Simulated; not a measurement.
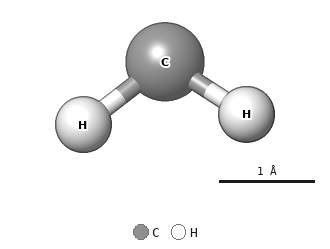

Figure 1. The input geometry (ball-and-stick view, seen at a tilt).

# Single-point calculation, with input and output: CH2

- system: CH2
- method: wB97M-V/def2-SVP, RKS

The geometry was optimised with wB97X-V/def2-SVP.

### Input
```yaml
crystal:
  periodic: [false, false, false]
  atoms:
    - {symbol: C, position_ang: [-0.634221, 0.369600, 0.700301]}
    - {symbol: H, position_ang: [-1.720631, 0.631581, 0.609903]}
    - {symbol: H, position_ang: [-0.448448, 0.609819, 1.779596]}
basis:
  gaussian:
    orbitals: def2-SVP
hamiltonian:
  xc: {name: wB97M-V}
```

Machine: 1 thread of Arm Neoverse V2, 128 GiB of memory available, shared host.

Run as:
```bash
dft run input.yaml --threads 1 --pin off --max-ram 3480MiB --events-out events.jsonl --progress --plain --runs-dir runs
```

### Output
```
Functional definition: wB97M-V
  name "wB97M-V"
  parameter omega = 0.3/bohr
  parameter cx = 0.15
  parameter cx01 = 1.007
  parameter cx10 = 0.259
  parameter css00 = 0.443
  parameter css04 = -1.437
  parameter css10 = -4.535
  parameter css20 = -3.390
  parameter css43 = 4.278
  parameter cos00 = 1.000
  parameter cos10 = 1.358
  parameter cos20 = 2.924
  parameter cos21 = -8.812
  parameter cos60 = -1.390
  parameter cos61 = 9.142
  parameter b = 6.0
  parameter c = 0.01
  gx(w, u) = 1 - cx + cx01*u + cx10*w
  gss(w, u) = css00 + css04*u^4 + css10*w + css20*w^2 + css43*w^4*u^3
  gos(w, u) = cos00 + cos10*w + (cos20 + cos21*u)*w^2 + (cos60 + cos61*u)*w^6
  exchange = spin_sum(e_x_unif_sr(omega)*gx(b97_w, b97_u_x)) + cx*exact_x_sr(omega) + exact_x_lr(omega)
  correlation = spin_sum(e_c_pw_mod_same_spin*gss(b97_w, b97_u_same))
      + integral(e_c_pw_mod_opposite_spin*gos(b97_w_opposite, b97_u_opposite)) + vv10(b, c)
274 factors; their error is unknown
70 factors; integrals over basis functions are off by at most 8.1e-6 eV
mean field evaluation 1: about -1062.9110 eV, gradient 9.4e0 eV
mean field evaluation 2: about -1063.1258 eV, gradient 4.4e0 eV
mean field evaluation 4: about -1063.1790 eV, gradient 6.4e-2 eV
mean field evaluation 8: about -1063.1715 eV, gradient 5.7e-4 eV
mean field -1063.17150672 eV, -39.0708322284 hartree, gradient 4.3e-6 eV, S^2 0.000000; 0 other end points of the search recorded, 0 dependent functions left out
reference -1063.17152943 eV, -39.0708330630 hartree; 4, 4 occupied and 20, 20 virtual orbitals, 274 factors
Total energy: -1063.17152943 eV, -39.0708330630 hartree
```

### Summary

- outcome: converged
- total energy: −39.070833 hartree
- basis functions: 24
- SCF solution under orbital rotations: stable
- wall time: 0.64 s
- peak memory: 0.084 GiB
